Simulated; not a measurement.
# Run report: C2H10SSi2, nudged elastic band

- system: C2H10SSi2, SMILES CS[SiH](C)[SiH3]
- method: RKS PBE/def2-SVP

It belongs to a series of runs on one base structure; here: band between the two ends. Figures and captions count atoms from 1; the log counts them from 0 in places.

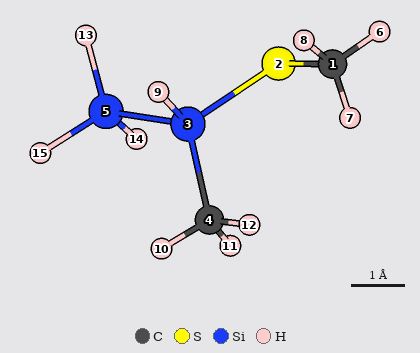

**Figure 1.** The starting structure (ball-and-stick view, seen at a tilt; atoms are numbered from 1 in the order of the input). Bond lengths as drawn: C–H 1.11 Å, C–S 1.84 Å, C–Si 1.90 Å, H–Si 1.50 to 1.51 Å, Si–Si 2.36 Å and S–Si 2.17 Å.

Input file:
```yaml
crystal:
  periodic: [false, false, false]
  atoms:
    - { symbol: C, position_ang: [-1.52631, 0.786059, 2.134695] }
    - { symbol: S, position_ang: [0.231351, 0.820522, 1.592907] }
    - { symbol: Si, position_ang: [0.050227, 0.182838, -0.470173] }
    - { symbol: C, position_ang: [-0.511431, -1.620475, -0.643135] }
    - { symbol: Si, position_ang: [2.195101, 0.528396, -1.385964] }
    - { symbol: H, position_ang: [-1.539986, 1.150853, 3.179593] }
    - { symbol: H, position_ang: [-1.943117, -0.239781, 2.113561] }
    - { symbol: H, position_ang: [-2.151439, 1.458152, 1.514497] }
    - { symbol: H, position_ang: [-0.952938, 1.068901, -1.17427] }
    - { symbol: H, position_ang: [-0.594315, -1.897634, -1.714626] }
    - { symbol: H, position_ang: [0.210366, -2.305308, -0.155173] }
    - { symbol: H, position_ang: [-1.505828, -1.772343, -0.175464] }
    - { symbol: H, position_ang: [2.581402, 1.981393, -1.324408] }
    - { symbol: H, position_ang: [3.221183, -0.279405, -0.635033] }
    - { symbol: H, position_ang: [2.213837, 0.087033, -2.827706] }
basis:
  gaussian: { orbitals: def2-SVP }
hamiltonian:
  xc: pbe
neb:
  order_check: false
  images: 7
  f_tol: 0.03
  max_iterations: 60
  initial_path: idpp
  spring: { min: 2.0, max: 10.0 }
  final_atoms:
    - { symbol: C, position_ang: [-1.49889078, 0.71692353, 2.17963597] }
    - { symbol: S, position_ang: [0.26021545, 0.70731855, 1.64178654] }
    - { symbol: Si, position_ang: [0.05944772, 0.2069122, -0.456825] }
    - { symbol: C, position_ang: [-0.57583077, -1.55679153, -0.74437514] }
    - { symbol: Si, position_ang: [2.21950107, 0.52191248, -1.34851462] }
    - { symbol: H, position_ang: [-2.09556039, 1.44110549, 1.59044166] }
    - { symbol: H, position_ang: [-1.50122503, 1.03257553, 3.24057268] }
    - { symbol: H, position_ang: [-1.95545182, -0.28994461, 2.10997552] }
    - { symbol: H, position_ang: [-0.90463057, 1.17558332, -1.10465902] }
    - { symbol: H, position_ang: [-0.66314456, -1.76263027, -1.83150687] }
    - { symbol: H, position_ang: [0.1128255, -2.30062053, -0.29679612] }
    - { symbol: H, position_ang: [-1.57895025, -1.69476435, -0.291283] }
    - { symbol: H, position_ang: [2.65899043, 1.9540655, -1.20423677] }
    - { symbol: H, position_ang: [3.21196679, -0.36461455, -0.64185321] }
    - { symbol: H, position_ang: [2.2288402, 0.16217024, -2.81306163] }
```

Hardware: 2 threads of AMD EPYC (Zen 5), 16 GiB of memory available, shared host.

Run as:
```bash
dft run input.yaml --threads 2 --pin off --max-ram 3072MiB --backend cpu --events-out ev --progress --plain --runs-dir out
```

What the program printed:
```
Engine: dft, x86_64-unknown-linux-gnu
Functional definition: PBE
  parameter kappa = 0.804
  parameter beta = 0.06672455060314922
  exchange = pbe_x(kappa = kappa, mu = beta*pi^2/3)
  correlation = pbe_c(beta = beta)
1493 factors; their error is unknown
mean field evaluation 1: about -28791.3630 eV, gradient 6.6e1 eV
mean field evaluation 2: about -28774.1062 eV, gradient 9.7e1 eV
mean field evaluation 4: about -28802.3296 eV, gradient 4.7e0 eV
mean field evaluation 8: about -28802.3000 eV, gradient 2.0e-1 eV
mean field evaluation 16: about -28802.3001 eV, gradient 5.7e-5 eV
mean field -28802.30005586 eV, -1058.4650041528 hartree, gradient 5.7e-5 eV, S^2 0.000000; 0 other end points of the search recorded, 0 dependent functions left out
the calculation of the forces begins
reference -28802.30009888 eV, -1058.4650057335 hartree; 33, 33 occupied and 99, 99 virtual orbitals, 1493 factors
1493 factors; their error is unknown
mean field evaluation 32: about -28802.3001 eV, gradient 1.7e-4 eV
mean field -28802.30008455 eV, -1058.4650052069 hartree, gradient 5.6e-5 eV, S^2 0.000000; 0 other end points of the search recorded, 0 dependent functions left out
[... from here on the field's lines of each further geometry are left out, up to the last ...]
NEB iter   1: max|band force component| = 9.453e-1 eV/Å  barrier→ = 0.1554 eV  barrier← = 0.1554 eV  Δτ_max = 0.1904 Å  (248 SCF iters)
NEB iter   2: max|band force component| = 4.227e-1 eV/Å  barrier→ = 0.0460 eV  barrier← = 0.0461 eV  CI = image 4  Δτ_max = 0.1101 Å  (193 SCF iters)
NEB iter   3: max|band force component| = 1.752e-1 eV/Å  barrier→ = 0.0424 eV  barrier← = 0.0424 eV  CI = image 4  Δτ_max = 0.0408 Å  (200 SCF iters)
NEB iter   4: max|band force component| = 5.041e-2 eV/Å  barrier→ = 0.0383 eV  barrier← = 0.0383 eV  CI = image 4  Δτ_max = 0.0067 Å  (208 SCF iters)
the calculation of the forces begins
reference -28802.28881085 eV, -1058.4645909062 hartree; 33, 33 occupied and 99, 99 virtual orbitals, 1493 factors
1493 factors; their error is unknown
mean field -28802.26197695 eV, -1058.4636047786 hartree, gradient 1.6e-5 eV, S^2 0.000000; 1 other end points of the search recorded, 0 dependent functions left out
the calculation of the forces begins
reference -28802.26202062 eV, -1058.4636063836 hartree; 33, 33 occupied and 99, 99 virtual orbitals, 1493 factors
NEB iter   5: max|band force component| = 1.793e-2 eV/Å  barrier→ = 0.0381 eV  barrier← = 0.0381 eV  CI = image 4  Δτ_max = 0.0000 Å  (355 SCF iters)
```

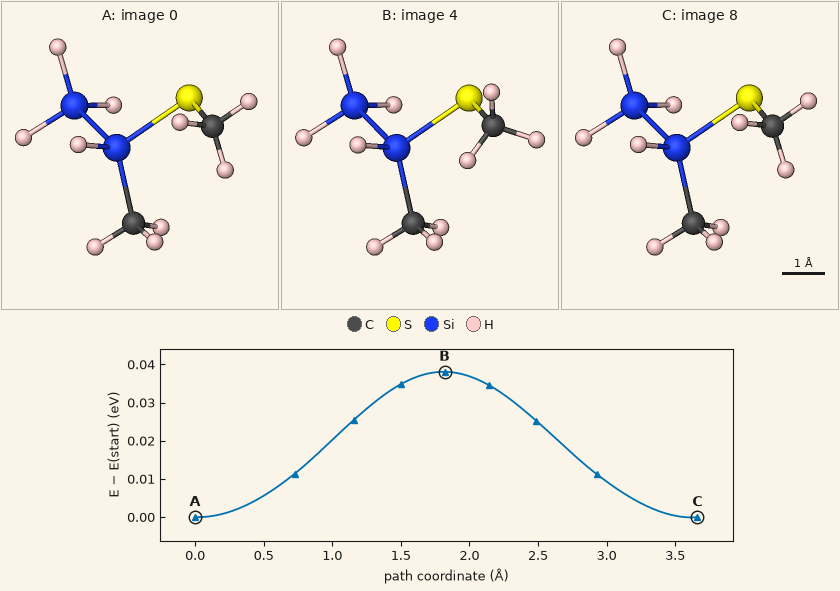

**Figure 2.** Images of the last band (counted from 0; ball-and-stick, seen at a tilt) above the energy along the path; the line is a cubic interpolation that uses the forces. The highest image is number 4, 0.038 eV above the start and 0.038 eV above the end (the climbing image); start and end have the same energy. The path is 3.66 Å long. The band converged in 5 iterations.

```
Total energy: -28802.26202062 eV, -1058.4636063836 hartree
Atom 0 at    -1.517863     0.534273     2.242244 Å, force    -0.016714     0.000374     0.009105 eV/Å
Atom 1 at     0.248313     0.496635     1.710264 Å, force     0.006375    -0.003538     0.000698 eV/Å
Atom 2 at     0.078655     0.256659    -0.434016 Å, force     0.004238     0.003329    -0.000259 eV/Å
Atom 3 at    -0.624451    -1.429229    -0.942356 Å, force    -0.002256    -0.001487    -0.000370 eV/Å
Atom 4 at     2.275669     0.566626    -1.232059 Å, force    -0.001928     0.002967    -0.004363 eV/Å
Atom 5 at    -1.737201     1.516582     2.703437 Å, force     0.004472    -0.002192    -0.005538 eV/Å
Atom 6 at    -1.687527    -0.265435     2.988835 Å, force     0.005357     0.001811    -0.005969 eV/Å
Atom 7 at    -2.209802     0.379325     1.392303 Å, force     0.001482     0.000995    -0.000432 eV/Å
Atom 8 at    -0.820046     1.336629    -0.992993 Å, force    -0.001369    -0.000317     0.002383 eV/Å
Atom 9 at    -0.695704    -1.499328    -2.047853 Å, force    -0.000639    -0.000345     0.000291 eV/Å
Atom 10 at     0.021227    -2.251476    -0.574890 Å, force     0.000222     0.000458     0.000727 eV/Å
Atom 11 at    -1.642176    -1.575246    -0.525510 Å, force    -0.000669    -0.001457    -0.000220 eV/Å
Atom 12 at     2.779547     1.947719    -0.911480 Å, force     0.001717     0.000206    -0.000567 eV/Å
Atom 13 at     3.206272    -0.446237    -0.618059 Å, force    -0.000756     0.000268     0.002715 eV/Å
Atom 14 at     2.303190     0.381702    -2.728567 Å, force     0.000468    -0.001070     0.001797 eV/Å
Dipole moment:    -0.380083    -0.151719    -0.058328 e Å
this run last wrote the band of iteration 5 to [file]
```

The last band as extended XYZ (Å, eV, eV/Å):
```
15
Properties=species:S:1:pos:R:3:forces:R:3 image=0 energy=-28802.30006
C    -1.5263    0.7861    2.1347   -0.0007   0.0035  -0.0005
S     0.2314    0.8205    1.5929   -0.0035  -0.0016  -0.0010
Si    0.0502    0.1828   -0.4702    0.0022  -0.0015   0.0037
C    -0.5114   -1.6205   -0.6431   -0.0017  -0.0002  -0.0014
Si    2.1951    0.5284   -1.3860   -0.0005  -0.0005   0.0004
H    -1.5400    1.1509    3.1796    0.0000  -0.0020   0.0008
H    -1.9431   -0.2398    2.1136    0.0017   0.0004   0.0015
H    -2.1514    1.4582    1.5145    0.0008  -0.0014  -0.0014
H    -0.9529    1.0689   -1.1743   -0.0008   0.0009   0.0008
H    -0.5943   -1.8976   -1.7146    0.0012   0.0006  -0.0006
H     0.2104   -2.3053   -0.1552    0.0000   0.0006   0.0004
H    -1.5058   -1.7723   -0.1755    0.0010   0.0011  -0.0006
H     2.5814    1.9814   -1.3244    0.0009   0.0006  -0.0023
H     3.2212   -0.2794   -0.6350   -0.0004   0.0005   0.0004
H     2.2138    0.0870   -2.8277   -0.0001  -0.0010  -0.0003
15
Properties=species:S:1:pos:R:3:forces:R:3 image=1 energy=-28802.28868
C    -1.5149    0.7004    2.1783   -0.0017  -0.0031  -0.0003
S     0.2399    0.7623    1.6233   -0.0027   0.0056  -0.0007
Si    0.0586    0.2104   -0.4627    0.0024   0.0002   0.0006
C    -0.5551   -1.5628   -0.7356   -0.0003  -0.0008   0.0033
Si    2.2216    0.5392   -1.3423   -0.0017   0.0018  -0.0037
H    -1.6043    1.3840    3.0441    0.0047  -0.0108   0.0093
H    -1.7986   -0.3215    2.4966   -0.0040  -0.0030  -0.0172
H    -2.2042    1.0488    1.3842    0.0013   0.0169   0.0017
H    -0.9147    1.1555   -1.1319   -0.0013  -0.0025  -0.0006
H    -0.6325   -1.7770   -1.8220    0.0008  -0.0029   0.0027
H     0.1363   -2.2980   -0.2780    0.0019   0.0008   0.0032
H    -1.5603   -1.7039   -0.2884    0.0008  -0.0017   0.0020
H     2.6473    1.9762   -1.2078    0.0021   0.0002  -0.0015
H     3.2190   -0.3324   -0.6250   -0.0019  -0.0002   0.0010
H     2.2401    0.1680   -2.8038   -0.0003  -0.0004   0.0002
15
Properties=species:S:1:pos:R:3:forces:R:3 image=2 energy=-28802.27452
C    -1.5136    0.6399    2.2074   -0.0104  -0.0013   0.0039
S     0.2441    0.6831    1.6536    0.0019   0.0055  -0.0017
Si    0.0651    0.2276   -0.4548    0.0036   0.0002  -0.0003
C    -0.5815   -1.5186   -0.8112   -0.0005  -0.0015   0.0036
Si    2.2415    0.5502   -1.3035   -0.0025   0.0035  -0.0057
H    -1.6594    1.4686    2.9267    0.0069  -0.0102   0.0101
H    -1.7395   -0.3204    2.7102   -0.0024  -0.0060  -0.0188
H    -2.2130    0.7856    1.3613    0.0020   0.0188  -0.0014
H    -0.8823    1.2201   -1.0912   -0.0027  -0.0031   0.0004
H    -0.6574   -1.6812   -1.9066    0.0008  -0.0031   0.0028
H     0.0926   -2.2876   -0.3843    0.0019   0.0006   0.0035
H    -1.5917   -1.6602   -0.3752    0.0006  -0.0022   0.0021
H     2.6961    1.9702   -1.1009    0.0025   0.0000  -0.0012
H     3.2156   -0.3746   -0.6218   -0.0021  -0.0004   0.0019
H     2.2616    0.2464   -2.7805    0.0003  -0.0007   0.0008
15
Properties=species:S:1:pos:R:3:forces:R:3 image=3 energy=-28802.26520
C    -1.5157    0.5867    2.2274   -0.0181  -0.0026   0.0090
S     0.2467    0.5919    1.6832    0.0059   0.0037  -0.0013
Si    0.0717    0.2424   -0.4453    0.0047  -0.0001  -0.0007
C    -0.6030   -1.4755   -0.8788   -0.0016  -0.0022   0.0021
Si    2.2590    0.5597   -1.2671   -0.0024   0.0043  -0.0056
H    -1.7022    1.5048    2.8171    0.0073  -0.0057   0.0040
H    -1.7104   -0.2995    2.8620    0.0019  -0.0034  -0.0136
H    -2.2128    0.5751    1.3674    0.0025   0.0125  -0.0032
H    -0.8515    1.2793   -1.0451   -0.0027  -0.0019   0.0015
H    -0.6763   -1.5921   -1.9803    0.0002  -0.0016   0.0017
H     0.0568   -2.2718   -0.4805    0.0010   0.0003   0.0020
H    -1.6172   -1.6195   -0.4528    0.0000  -0.0019   0.0008
H     2.7388    1.9613   -1.0030    0.0024  -0.0001  -0.0009
H     3.2114   -0.4111   -0.6195   -0.0014  -0.0002   0.0025
H     2.2827    0.3175   -2.7554    0.0003  -0.0011   0.0016
15
Properties=species:S:1:pos:R:3:forces:R:3 image=4 energy=-28802.26198
C    -1.5179    0.5343    2.2422   -0.0167   0.0004   0.0091
S     0.2483    0.4966    1.7103    0.0064  -0.0035   0.0007
Si    0.0787    0.2567   -0.4340    0.0042   0.0033  -0.0003
C    -0.6245   -1.4292   -0.9424   -0.0023  -0.0015  -0.0004
Si    2.2757    0.5666   -1.2321   -0.0019   0.0030  -0.0044
H    -1.7372    1.5166    2.7034    0.0045  -0.0022  -0.0055
H    -1.6875   -0.2654    2.9888    0.0054   0.0018  -0.0060
H    -2.2098    0.3793    1.3923    0.0015   0.0010  -0.0004
H    -0.8200    1.3366   -0.9930   -0.0014  -0.0003   0.0024
H    -0.6957   -1.4993   -2.0479   -0.0006  -0.0003   0.0003
H     0.0212   -2.2515   -0.5749    0.0002   0.0005   0.0007
H    -1.6422   -1.5752   -0.5255   -0.0007  -0.0015  -0.0002
H     2.7795    1.9477   -0.9115    0.0017   0.0002  -0.0006
H     3.2063   -0.4462   -0.6181   -0.0008   0.0003   0.0027
H     2.3032    0.3817   -2.7286    0.0005  -0.0011   0.0018
15
Properties=species:S:1:pos:R:3:forces:R:3 image=5 energy=-28802.26544
C    -1.5167    0.4814    2.2537   -0.0036  -0.0008   0.0079
S     0.2513    0.3910    1.7349   -0.0005  -0.0039   0.0034
Si    0.0852    0.2696   -0.4205    0.0030   0.0007   0.0033
C    -0.6470   -1.3798   -1.0032   -0.0010   0.0007  -0.0016
Si    2.2893    0.5722   -1.2010   -0.0008   0.0015  -0.0022
H    -1.7615    1.5110    2.5792    0.0025   0.0015  -0.0164
H    -1.6646   -0.2141    3.1020    0.0072   0.0066   0.0024
H    -2.2036    0.1887    1.4368   -0.0036  -0.0100   0.0016
H    -0.7903    1.3930   -0.9278   -0.0002   0.0010   0.0027
H    -0.7160   -1.4045   -2.1107   -0.0019   0.0026  -0.0017
H    -0.0153   -2.2261   -0.6673   -0.0013   0.0004  -0.0020
H    -1.6679   -1.5274   -0.5948   -0.0015  -0.0003  -0.0019
H     2.8184    1.9288   -0.8220    0.0011   0.0006  -0.0003
H     3.1975   -0.4831   -0.6262    0.0010   0.0008   0.0025
H     2.3194    0.4484   -2.7038   -0.0004  -0.0013   0.0022
15
Properties=species:S:1:pos:R:3:forces:R:3 image=6 energy=-28802.27480
C    -1.5135    0.4244    2.2628    0.0066   0.0028  -0.0001
S     0.2539    0.2958    1.7547   -0.0055  -0.0077   0.0033
Si    0.0922    0.2823   -0.4054    0.0035   0.0020   0.0028
C    -0.6720   -1.3250   -1.0612    0.0001   0.0025  -0.0014
Si    2.3028    0.5741   -1.1704   -0.0002  -0.0001  -0.0013
H    -1.7903    1.4823    2.4366   -0.0017   0.0014  -0.0206
H    -1.6300   -0.1421    3.2064    0.0055   0.0093   0.0088
H    -2.1943   -0.0132    1.5077   -0.0045  -0.0173   0.0081
H    -0.7587    1.4460   -0.8606    0.0006   0.0018   0.0039
H    -0.7393   -1.3002   -2.1687   -0.0028   0.0037  -0.0023
H    -0.0569   -2.1970   -0.7621   -0.0019   0.0009  -0.0027
H    -1.6964   -1.4713   -0.6610   -0.0020   0.0003  -0.0024
H     2.8581    1.9027   -0.7340    0.0004   0.0009  -0.0001
H     3.1882   -0.5223   -0.6385    0.0019   0.0009   0.0023
H     2.3344    0.5126   -2.6769   -0.0001  -0.0013   0.0017
15
Properties=species:S:1:pos:R:3:forces:R:3 image=7 energy=-28802.28877
C    -1.5104    0.3604    2.2691    0.0181   0.0092  -0.0048
S     0.2563    0.2098    1.7712   -0.0119  -0.0075   0.0014
Si    0.1004    0.2953   -0.3885    0.0051   0.0007  -0.0010
C    -0.7000   -1.2617   -1.1188    0.0012   0.0037   0.0005
Si    2.3182    0.5707   -1.1384   -0.0001  -0.0008  -0.0004
H    -1.8399    1.4173    2.2414   -0.0046  -0.0035  -0.0160
H    -1.5830   -0.0146    3.3077    0.0008   0.0090   0.0104
H    -2.1740   -0.2529    1.6297   -0.0048  -0.0181   0.0094
H    -0.7228    1.4988   -0.7885    0.0006   0.0019   0.0046
H    -0.7625   -1.1842   -2.2241   -0.0022   0.0035  -0.0017
H    -0.1070   -2.1613   -0.8593   -0.0017   0.0009  -0.0025
H    -1.7292   -1.4013   -0.7288   -0.0024   0.0006  -0.0021
H     2.9025    1.8658   -0.6430    0.0000   0.0010  -0.0003
H     3.1777   -0.5677   -0.6541    0.0017   0.0007   0.0017
H     2.3516    0.5748   -2.6461    0.0003  -0.0013   0.0009
15
Properties=species:S:1:pos:R:3:forces:R:3 image=8 energy=-28802.30008
C    -1.4995    0.4593    2.2481   -0.0081  -0.0023  -0.0054
S     0.2651    0.4554    1.7285   -0.0003   0.0002   0.0008
Si    0.0739    0.2675   -0.4216    0.0016  -0.0006  -0.0045
C    -0.6254   -1.4102   -0.9632   -0.0049   0.0020   0.0005
Si    2.2565    0.6188   -1.2417    0.0033  -0.0002   0.0034
H    -2.0595    1.2835    1.7636    0.0038  -0.0046   0.0046
H    -1.5042    0.6205    3.3432   -0.0007  -0.0005  -0.0025
H    -1.9938   -0.5081    2.0316    0.0049   0.0068   0.0018
H    -0.8429    1.3567   -0.9321    0.0004   0.0015   0.0025
H    -0.7057   -1.4554   -2.0693    0.0024  -0.0007   0.0009
H     0.0277   -2.2374   -0.6210    0.0025  -0.0024  -0.0009
H    -1.6392   -1.5707   -0.5426    0.0005   0.0006   0.0001
H     2.7492    1.9969   -0.8908    0.0005  -0.0033  -0.0029
H     3.2041   -0.3987   -0.6610   -0.0037   0.0044  -0.0017
H     2.2720    0.4712   -2.7425   -0.0024  -0.0009   0.0032
```

Summary:

| quantity | value |
| --- | --- |
| outcome | converged |
| highest image above the start | 0.038 eV |
| highest image above the end | 0.038 eV |
| wall time | 44 s (CPU time 85 s) |
| peak memory | 0.2 GiB |

Notes:

Whether the highest image is a saddle point, and of what order, was not checked.
